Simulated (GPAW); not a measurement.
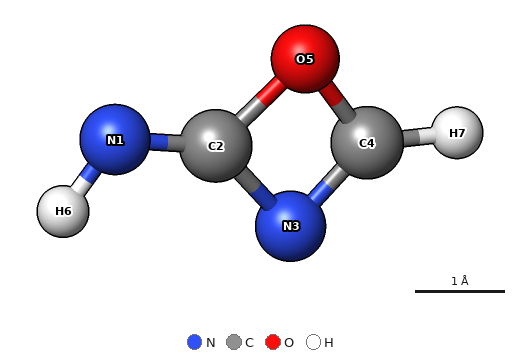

**Figure 1.** The structure (ball-and-stick view, seen at a tilt; atoms are numbered from 1 in the order of the input). Bond lengths as drawn: C–H 1.07 Å, C–N 1.23 to 1.44 Å, C–O 1.37 to 1.41 Å and H–N 1.01 Å.

Calculation of the molecule and its ions of C2H2N2O (part 1 of 2)

- system: C2H2N2O, SMILES N=C1N=CO1
- method: LDA (PW92)/sz(dzp), scalar-relativistic datasets (GPAW 26.7.0)

The geometry comes from this level: GFN2-xTB.

**Output**
```
__  _  _
 | _ |_)|_||  |
 |__||  | ||/\| - 26.7.0

units:  Angstrom and eV
cores:  1
OpenMP: False

Versions:
  Python: 3.12.14
  ASE:    3.29.0
  Numpy:  2.5.5
  Scipy:  1.18.1
  Libxc:  7.0.0

        _gpaw.cpython-312-aarch64-linux-gnu.so

Input parameters:
  mode=LCAO(),
  basis={'default': 'sz(dzp)'},
  charge=0.0,
  h=0.25,
  maxiter=100,
  occupations=Occupations(name='fermi-dirac', width=0.0, fixmagmom=False),
  symmetry=Symmetry(point_group=False, time_reversal=False),
  xc=XC(name='LDA')
        .------------------------------.
       /|                              |
      / |                              |
     /  |                              |
    /   |                              |
   /    |                              |
  /     |                              |
 *      |                              |
 |      |                              |
 |      |                              |
 |      |             COH              |
 |      |         NNC                  |
 |      |       H                      |
 |      |                              |
 |      .------------------------------.
 |     /                              /
 |    /                              /
 |   /                              /
 |  /                              /
 | /                              /
 |/                              /
 *------------------------------*

Atoms  # Å, Bohr magnetons
|   | symbol |        x |        y |        z |    initial magnetic moments |
|---|--------|----------|----------|----------|-----------------------------|
| 0 |      N | 5.354030 | 6.472000 | 4.760950 | ( 0.0000,  0.0000,  0.0000) |
| 1 |      C | 6.161030 | 5.814040 | 5.416530 | ( 0.0000,  0.0000,  0.0000) |
| 2 |      N | 6.322020 | 4.500000 | 5.983120 | ( 0.0000,  0.0000,  0.0000) |
| 3 |      C | 7.449780 | 4.960420 | 6.391270 | ( 0.0000,  0.0000,  0.0000) |
| 4 |      O | 7.416580 | 6.236350 | 5.904160 | ( 0.0000,  0.0000,  0.0000) |
| 5 |      H | 4.500000 | 5.992790 | 4.500000 | ( 0.0000,  0.0000,  0.0000) |
| 6 |      H | 8.259600 | 4.543640 | 6.959440 | ( 0.0000,  0.0000,  0.0000) |

Unit cell  # Å
| periodic |         x |         y |         z |   lengths |    angles |
|----------|-----------|-----------|-----------|-----------|-----------|
|       no | 12.759600 |  0.000000 |  0.000000 | 12.759600 | 90.000000 |
|       no |  0.000000 | 10.972000 |  0.000000 | 10.972000 | 90.000000 |
|       no |  0.000000 |  0.000000 | 11.459440 | 11.459440 | 90.000000 |

Number of symmetries: 1
Symmetry operations  # r_c * U_cc + t_c -> r_c
|   | kind |            matrix            |
|---|------|------------------------------|
| 0 |  E   |  1, 0, 0,  0, 1, 0,  0, 0, 1 |

BZ-sampling:
  Number of BZ points: 1
  Number of IBZ points: 1

  Monkhorst-Pack size: [1, 1, 1]
  Monkhorst-Pack shift: [0, 0, 0]

K-points  # in reciprocal-cell coordinates
|   |                                coordinates |     weight |
|---|--------------------------------------------|------------|
| 0 | (  0.00000000,   0.00000000,   0.00000000) | 1.00000000 |

basis functions: 22
Spin-components: 1 (collinear spins)
Bands:           20
Projectors:      31
Spin-degeneracy: 2
Datatype:        <class 'float'>

  Storage: CPU
  Wave functions: 3_520 bytes (3_520 per core)

Parallelization:
  kpt:    1
  domain: 1
  band:   1

Density:
  Valence electrons: 26.0
  Components: 1
  Grid points: [52 44 44]
  Charge: 0.0  # |e|

Potential:
  Grid points: [52 44 44]

species:
  N:
    name:    Nitrogen
    Z:       7.0
    valence: 5
    core:    2
    charge:  0.0  # [|e|]
    file:    N.LDA.gz
    compensation charges:
      type: gauss
      rc: 0.18  # [Å]
      lmax: 2
    cutoffs:
      filter: 1.11  # [Å]
      core: 0.96  # [Å]
    projectors
    | kind |    occ | energy [eV] | rcut [Å] |
    |------|--------|-------------|----------|
    |   2s |  2.000 |     -18.420 |    0.603 |
    |   2p |  3.000 |      -7.237 |    0.529 |
    |    s |        |       8.791 |    0.603 |
    |    p |        |      19.974 |    0.529 |
    |    d |        |       0.000 |    0.577 |

    LCAO basis set for N:
      Name: sz(dzp)
      File: N.dzp.basis.gz
      Number of radial functions: 2
      Number of spherical harmonics: 4
        l=0, rc=4.8594 Bohr: 2s-sz confined orbital
        l=1, rc=6.0625 Bohr: 2p-sz confined orbital
      Number of RI-basis functions 0

  C:
    name:    Carbon
    Z:       6.0
    valence: 4
    core:    2
    charge:  0.0  # [|e|]
    file:    C.LDA.gz
    compensation charges:
      type: gauss
      rc: 0.20  # [Å]
      lmax: 2
    cutoffs:
      filter: 1.14  # [Å]
      core: 1.14  # [Å]
    projectors
    | kind |    occ | energy [eV] | rcut [Å] |
    |------|--------|-------------|----------|
    |   2s |  2.000 |     -13.639 |    0.635 |
    |   2p |  2.000 |      -5.414 |    0.635 |
    |    s |        |      13.573 |    0.635 |
    |    p |        |      21.797 |    0.635 |
    |    d |        |       0.000 |    0.635 |

    LCAO basis set for C:
      Name: sz(dzp)
      File: C.dzp.basis.gz
      Number of radial functions: 2
      Number of spherical harmonics: 4
        l=0, rc=5.5469 Bohr: 2s-sz confined orbital
        l=1, rc=6.6719 Bohr: 2p-sz confined orbital
      Number of RI-basis functions 0

  O:
    name:    Oxygen
    Z:       8.0
    valence: 6
    core:    2
    charge:  0.0  # [|e|]
    file:    O.LDA.gz
    compensation charges:
      type: gauss
      rc: 0.21  # [Å]
      lmax: 2
    cutoffs:
      filter: 1.17  # [Å]
      core: 0.83  # [Å]
    projectors
    | kind |    occ | energy [eV] | rcut [Å] |
    |------|--------|-------------|----------|
    |   2s |  2.000 |     -23.752 |    0.688 |
    |   2p |  4.000 |      -9.195 |    0.598 |
    |    s |        |       3.459 |    0.688 |
    |    p |        |      18.016 |    0.598 |
    |    d |        |       0.000 |    0.619 |

    LCAO basis set for O:
      Name: sz(dzp)
      File: O.dzp.basis.gz
      Number of radial functions: 2
      Number of spherical harmonics: 4
        l=0, rc=4.3438 Bohr: 2s-sz confined orbital
        l=1, rc=5.3906 Bohr: 2p-sz confined orbital
      Number of RI-basis functions 0

  H:
    name:    Hydrogen
    Z:       1.0
    valence: 1
    core:    0
    charge:  0.0  # [|e|]
    file:    H.LDA.gz
    compensation charges:
      type: gauss
      rc: 0.15  # [Å]
      lmax: 2
    cutoffs:
      filter: 0.85  # [Å]
      core: 0.53  # [Å]
    projectors
    | kind |    occ | energy [eV] | rcut [Å] |
    |------|--------|-------------|----------|
    |   1s |  1.000 |      -6.353 |    0.476 |
    |    s |        |      20.858 |    0.476 |
    |    p |        |       0.000 |    0.476 |

    LCAO basis set for H:
      Name: sz(dzp)
      File: H.dzp.basis.gz
      Number of radial functions: 1
      Number of spherical harmonics: 1
        l=0, rc=6.4219 Bohr: 1s-sz confined orbital
      Number of RI-basis functions 0

Reference energy: -7031.519948  # eV

eigensolver:
  <gpaw.new.lcao.eigensolver.LCAOEigensolver object at 0xfc079d97b320>
density mixing:
  MSR1-Mixer
  Pratt-step length: 0.05
  Maximum mixing coefficient: 0.75
  Old densities: 10
  SVD Regularization: 0.005
  Good broyden scale: 1.0
  Trust region scale: 1.0
  Backstep threshold: 4.0
  History deletion threshold: 6.0
  Fourier metric: weight=20.0, sigma=0.015

occupation numbers:
  # Zero width

FastPoissonSolver using
    Stencil: 6*3+1=19 point O(h^6) finite-difference Laplacian
    FFT axes: []
    FST axes: [np.int64(1), np.int64(2), np.int64(0)]

xc functional:
  name: None
interpolation: tri-quintic # 5. degree polynomial

        .------------------------------.
       /|                              |
      / |                              |
     /  |                              |
    /   |                              |
   /    |                              |
  /     |                              |
 *      |                              |
 |      |                              |
 |      |                              |
 |      |             COH              |
 |      |         NNC                  |
 |      |       H                      |
 |      |                              |
 |      .------------------------------.
 |     /                              /
 |    /                              /
 |   /                              /
 |  /                              /
 | /                              /
 |/                              /
 *------------------------------*

Atoms  # Å, Bohr magnetons
|   | symbol |        x |        y |        z |    initial magnetic moments |
|---|--------|----------|----------|----------|-----------------------------|
| 0 |      N | 5.354030 | 6.472000 | 4.760950 | ( 0.0000,  0.0000,  0.0000) |
| 1 |      C | 6.161030 | 5.814040 | 5.416530 | ( 0.0000,  0.0000,  0.0000) |
| 2 |      N | 6.322020 | 4.500000 | 5.983120 | ( 0.0000,  0.0000,  0.0000) |
| 3 |      C | 7.449780 | 4.960420 | 6.391270 | ( 0.0000,  0.0000,  0.0000) |
| 4 |      O | 7.416580 | 6.236350 | 5.904160 | ( 0.0000,  0.0000,  0.0000) |
| 5 |      H | 4.500000 | 5.992790 | 4.500000 | ( 0.0000,  0.0000,  0.0000) |
| 6 |      H | 8.259600 | 4.543640 | 6.959440 | ( 0.0000,  0.0000,  0.0000) |

Unit cell  # Å
| periodic |         x |         y |         z |   lengths |    angles |
|----------|-----------|-----------|-----------|-----------|-----------|
|       no | 12.759600 |  0.000000 |  0.000000 | 12.759600 | 90.000000 |
|       no |  0.000000 | 10.972000 |  0.000000 | 10.972000 | 90.000000 |
|       no |  0.000000 |  0.000000 | 11.459440 | 11.459440 | 90.000000 |

Number of symmetries: 1
Symmetry operations  # r_c * U_cc + t_c -> r_c
|   | kind |            matrix            |
|---|------|------------------------------|
| 0 |  E   |  1, 0, 0,  0, 1, 0,  0, 0, 1 |

BZ-sampling:
  Number of BZ points: 1
  Number of IBZ points: 1

  Monkhorst-Pack size: [1, 1, 1]
  Monkhorst-Pack shift: [0, 0, 0]

K-points  # in reciprocal-cell coordinates
|   |                                coordinates |     weight |
|---|--------------------------------------------|------------|
| 0 | (  0.00000000,   0.00000000,   0.00000000) | 1.00000000 |

basis functions: 22
Spin-components: 1 (collinear spins)
Bands:           20
Projectors:      31
Spin-degeneracy: 2
Datatype:        <class 'float'>

  Storage: CPU
  Wave functions: 3_520 bytes (3_520 per core)

Parallelization:
  kpt:    1
  domain: 1
  band:   1

Density:
  Valence electrons: 26.0
  Components: 1
  Grid points: [52 44 44]
  Charge: 0.0  # |e|

Potential:
  Grid points: [52 44 44]

species:
  N:
    name:    Nitrogen
    Z:       7.0
    valence: 5
    core:    2
    charge:  0.0  # [|e|]
    file:    N.LDA.gz
    compensation charges:
      type: gauss
      rc: 0.18  # [Å]
      lmax: 2
    cutoffs:
      filter: 1.11  # [Å]
      core: 0.96  # [Å]
    projectors
    | kind |    occ | energy [eV] | rcut [Å] |
    |------|--------|-------------|----------|
    |   2s |  2.000 |     -18.420 |    0.603 |
    |   2p |  3.000 |      -7.237 |    0.529 |
    |    s |        |       8.791 |    0.603 |
    |    p |        |      19.974 |    0.529 |
    |    d |        |       0.000 |    0.577 |

    LCAO basis set for N:
      Name: sz(dzp)
      File: N.dzp.basis.gz
      Number of radial functions: 2
      Number of spherical harmonics: 4
        l=0, rc=4.8594 Bohr: 2s-sz confined orbital
        l=1, rc=6.0625 Bohr: 2p-sz confined orbital
      Number of RI-basis functions 0

  C:
    name:    Carbon
    Z:       6.0
    valence: 4
    core:    2
    charge:  0.0  # [|e|]
    file:    C.LDA.gz
    compensation charges:
      type: gauss
      rc: 0.20  # [Å]
      lmax: 2
    cutoffs:
      filter: 1.14  # [Å]
      core: 1.14  # [Å]
    projectors
    | kind |    occ | energy [eV] | rcut [Å] |
    |------|--------|-------------|----------|
    |   2s |  2.000 |     -13.639 |    0.635 |
    |   2p |  2.000 |      -5.414 |    0.635 |
    |    s |        |      13.573 |    0.635 |
    |    p |        |      21.797 |    0.635 |
    |    d |        |       0.000 |    0.635 |

    LCAO basis set for C:
      Name: sz(dzp)
      File: C.dzp.basis.gz
      Number of radial functions: 2
      Number of spherical harmonics: 4
        l=0, rc=5.5469 Bohr: 2s-sz confined orbital
        l=1, rc=6.6719 Bohr: 2p-sz confined orbital
      Number of RI-basis functions 0

  O:
    name:    Oxygen
    Z:       8.0
    valence: 6
    core:    2
    charge:  0.0  # [|e|]
    file:    O.LDA.gz
    compensation charges:
      type: gauss
      rc: 0.21  # [Å]
      lmax: 2
    cutoffs:
      filter: 1.17  # [Å]
      core: 0.83  # [Å]
    projectors
    | kind |    occ | energy [eV] | rcut [Å] |
    |------|--------|-------------|----------|
    |   2s |  2.000 |     -23.752 |    0.688 |
    |   2p |  4.000 |      -9.195 |    0.598 |
    |    s |        |       3.459 |    0.688 |
    |    p |        |      18.016 |    0.598 |
    |    d |        |       0.000 |    0.619 |

    LCAO basis set for O:
      Name: sz(dzp)
      File: O.dzp.basis.gz
      Number of radial functions: 2
      Number of spherical harmonics: 4
        l=0, rc=4.3438 Bohr: 2s-sz confined orbital
        l=1, rc=5.3906 Bohr: 2p-sz confined orbital
      Number of RI-basis functions 0

  H:
    name:    Hydrogen
    Z:       1.0
    valence: 1
    core:    0
    charge:  0.0  # [|e|]
    file:    H.LDA.gz
    compensation charges:
      type: gauss
      rc: 0.15  # [Å]
      lmax: 2
    cutoffs:
      filter: 0.85  # [Å]
      core: 0.53  # [Å]
    projectors
    | kind |    occ | energy [eV] | rcut [Å] |
    |------|--------|-------------|----------|
    |   1s |  1.000 |      -6.353 |    0.476 |
    |    s |        |      20.858 |    0.476 |
    |    p |        |       0.000 |    0.476 |

    LCAO basis set for H:
      Name: sz(dzp)
      File: H.dzp.basis.gz
      Number of radial functions: 1
      Number of spherical harmonics: 1
        l=0, rc=6.4219 Bohr: 1s-sz confined orbital
      Number of RI-basis functions 0

Reference energy: -7031.519948  # eV

eigensolver:
  <gpaw.new.lcao.eigensolver.LCAOEigensolver object at 0xfc079d838380>
density mixing:
  MSR1-Mixer
  Pratt-step length: 0.05
  Maximum mixing coefficient: 0.75
  Old densities: 10
  SVD Regularization: 0.005
  Good broyden scale: 1.0
  Trust region scale: 1.0
  Backstep threshold: 4.0
  History deletion threshold: 6.0
  Fourier metric: weight=20.0, sigma=0.015

occupation numbers:
  # Zero width

FastPoissonSolver using
    Stencil: 6*3+1=19 point O(h^6) finite-difference Laplacian
    FFT axes: []
    FST axes: [np.int64(1), np.int64(2), np.int64(0)]

xc functional:
  name: None
interpolation: tri-quintic # 5. degree polynomial

Initialization done in: 1.347 s

convergence criteria:
- Maximum [total energy] change in last 3 cyles: 0.0005 eV / valence electron
- Maximum integral of absolute [dens]ity change: 0.0001 electrons / valence electron
- Maximum integral of absolute [eigenst]ate change: 4e-08 eV^2 / valence electron
maximum number of iterations: 100

SCF iterations
|iter     |     time |      energy | eigst |  dens |
|---------|----------|-------------|-------|-------|
|iter:   1| 00:00:01 |  -36.795256 |      c|       |
|iter:   2| 00:00:01 |  -35.951564 |      c| -0.86 |
|iter:   3| 00:00:02 |  -32.821055 |      c| -0.91 |
|iter:   4| 00:00:02 |  -32.636204 |      c| -1.41 |
|iter:   5| 00:00:02 |  -32.595870 |      c| -1.77 |
|iter:   6| 00:00:02 |  -32.592975 |      c| -2.39 |
|iter:   7| 00:00:02 |  -32.592735c|      c| -2.73 |
|iter:   8| 00:00:02 |  -32.592647c|      c| -3.05 |
|iter:   9| 00:00:02 |  -32.592645c|      c| -3.81 |
|iter:  10| 00:00:03 |  -32.592646c|      c| -4.34c|

Converged in 10 steps
SCF loop duration: 1.285 s (0.129 s/step)
Energy contributions relative to reference atoms: (reference = -7031.519948)

Energy contributions:
  Kinetic:          17.237022
  Coulomb:         -12.501846
  Zero:              2.737495
  External:          0.000000
  Xc:              -40.065316
  Entropy:           0.000000
  Spinorbit:         0.000000
  ----------------------------
  Free energy:     -32.592646
  Extrapolated:    -32.592646

dipole moment: (0.006705, -0.175325, 0.066871)  # |e|*Ang

Fermi level: -6.323
Eigenvalues  # (at kpt = [0.000, 0.000, 0.000])
| band index |      eig [eV] | occ [0-2] |
|------------|---------------|-----------|
|          0 |       -32.393 |     2.000 |
|        ... |               |           |
|          5 |       -15.216 |     2.000 |
|          6 |       -14.236 |     2.000 |
|          7 |       -13.732 |     2.000 |
|          8 |       -12.292 |     2.000 |
|          9 |       -10.716 |     2.000 |
|         10 |        -8.990 |     2.000 |
|         11 |        -8.544 |     2.000 |
|         12 |        -7.553 |     2.000 |
|         13 |        -5.092 |     0.000 |
|         14 |        -1.582 |     0.000 |
|         15 |         0.330 |     0.000 |
|         16 |         1.250 |     0.000 |
|         17 |         2.658 |     0.000 |
|         18 |         3.584 |     0.000 |
|         19 |         5.354 |     0.000 |
```

Time and hardware: the GPAW run behind this (7 atoms in its input) took 8.7 s of wall time on one thread of Arm Neoverse V2. The host was shared with other jobs.
